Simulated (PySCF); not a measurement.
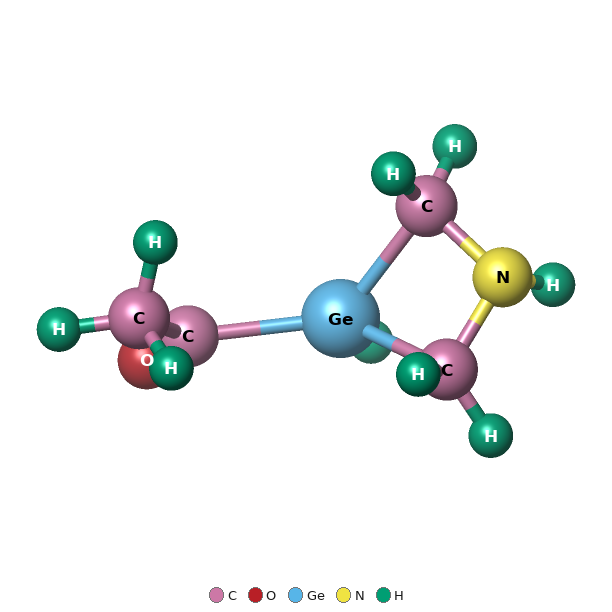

Computed geometry: GFN2-xTB optimisation. No frequency run is at hand to confirm it as a minimum. Method: PBE0/def2-SVPD, gas phase (PySCF 2.14.0). Excitations: vertical, linear response.

Predict the main results.

The species is C₄H₉GeNO (`C[C](=O)[GeH]1[CH2]N[CH2]1`).
- dipole moment: 1.77 D
- HOMO energy (Kohn–Sham orbital): −5.88 eV
- LUMO energy (Kohn–Sham orbital): −1.39 eV
- HOMO–LUMO gap: 4.50 eV
- mean static polarisability: 94.0 bohr³
- lowest vertical singlet excitation: 3.05 eV
- its oscillator strength: 0.001
- brightest of the 8 lowest singlets: 6.31 eV
- its oscillator strength: 0.22

The geometry is semi-empirical. Around Ge such bond lengths and angles can be off by a tenth of an ångström or more and by several degrees, and values that hang on the shape move with them.

Time and hardware: the TDDFT PBE0/def2-SVPD run behind this (16 atoms in its input) needed 96 s of wall time on one thread of Arm Neoverse N1, with a peak memory of 0.93 GiB. The host was shared, so the time is rough.
